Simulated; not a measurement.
## Electronic structure of C$_{2}$H$_{2}$F$_{3}$Ga (SMILES F/C=[CH]/[Ga]([F])[F]) in real space

```xyz
8

C    -2.6373    1.6680   -0.7663
C    -2.0637    0.4988   -0.4710
F    -3.8623    1.9820   -0.3845
F     0.5315    1.4275   -2.0192
F     0.6679   -1.2407   -0.8418
Ga   -0.2880    0.1924   -1.0938
H    -2.1672    2.4738   -1.3424
H    -2.6253   -0.2368    0.1119
```

Geometry: PBE0-D3(BJ)/def2-SVP.

Computed with an electronic-structure code, isolated molecule in a Gaussian basis; Kohn-Sham density functional theory, functional PBE0.

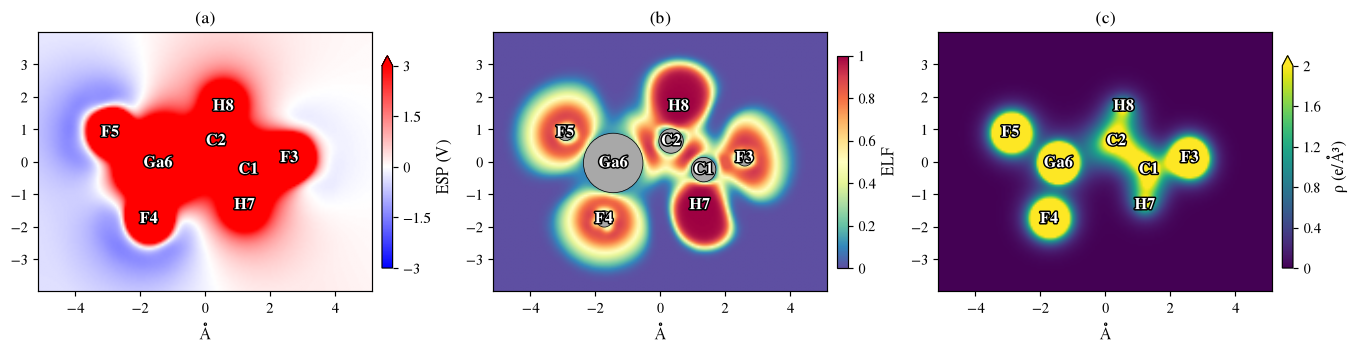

Figure 1. (a) electrostatic potential; (b) ELF; (c) total electron density on the molecular plane. Grey discs cover the atomic cores in the ELF map.

### Describe what can be read from this map.

- The plane passes through C, F, Ga and H nuclei.
- C–F (1.32 Å): ρ is about 2.4 e/Å³ halfway; the ELF peaks at about 0.85 between the atoms (a shared but strongly polarised pair).
- C–C (1.34 Å): the density is about 2.3 e/Å³ at the midpoint; the ELF peaks at about 0.95 between the atoms (a short, multiple covalent bond).
- Ga–F (1.74 Å): the density is about 0.87 e/Å³ at the midpoint; the ELF peaks at about 0.80 in the valence shell of F, 0.5 Å from its nucleus, and is about 0.20 at the midpoint.
- C–Ga (1.91 Å): the density is about 0.86 e/Å³ at the midpoint; the ELF peaks at about 0.90 in the valence shell of C, 0.7 Å from its nucleus, and is about 0.55 at the midpoint.
- C–H (1.09 Å): ρ is about 1.9 e/Å³ halfway; the ELF climbs to about 1 towards the hydrogen, as it does in any bond to H: an ordinary covalent bond to hydrogen.
- The ELF also peaks beside F4, F3 and F5, away from the bonds: lone-pair regions.
- In this plane, outside the dense part of the molecule, the potential is most negative (−1.4 V) near F4.

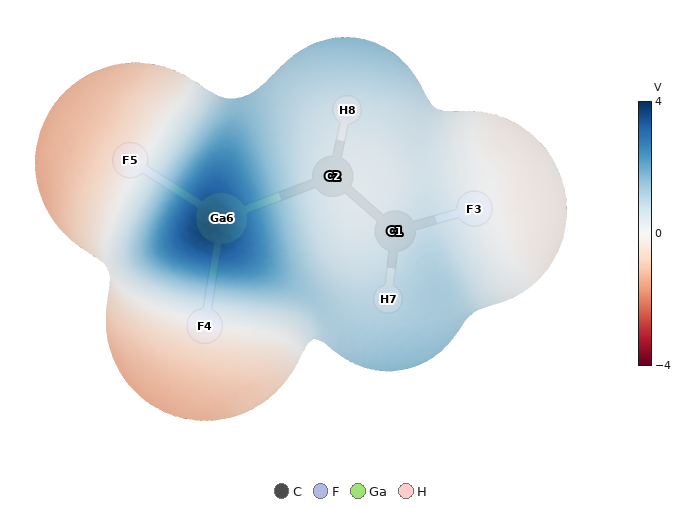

Figure 2. The molecular electrostatic potential painted on the density surface at 0.002 e/bohr³, seen across its widest extent; red is negative and blue positive.

### Describe the electrostatic potential map.

The most negative region (about −1.3 V, or −30 kcal/mol for a unit charge) lies over F4 and F5, the most positive (about +3.6 V, or +83 kcal/mol for a unit charge) over Ga6.

### How polar is the molecule by this calculation?

Its dipole moment is 2.36 D.

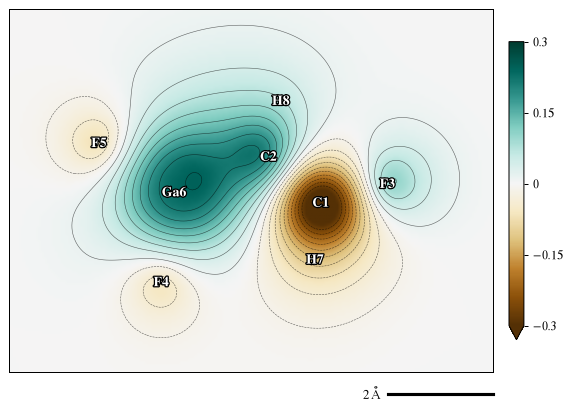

Figure 3. One frontier orbital on a plane 0.8 Å above the molecular plane (values in Å⁻³ᐟ²; the overall sign is arbitrary).

### Which orbital is it: HOMO or LUMO?

The LUMO, at −1.78 eV. Its weight (Hirshfeld) is mainly on Ga6 (about 40 %), C1 (about 25 %) and C2 (about 15 %); it changes sign across the molecular plane (π type); π-bonding across C2–Ga6; π-antibonding (a node) across C1–C2.

Timing: the run behind this (8 atoms in its input) took 6.3 s of wall time on 2 threads of Intel Xeon Platinum 8259CL (Skylake/Cascade Lake). Command: `dft run input.yaml --threads 2 --pin off --max-ram 4350MiB --events-out events.jsonl --progress --plain --runs-dir runs`. The host was shared with other jobs. The program was a development build.
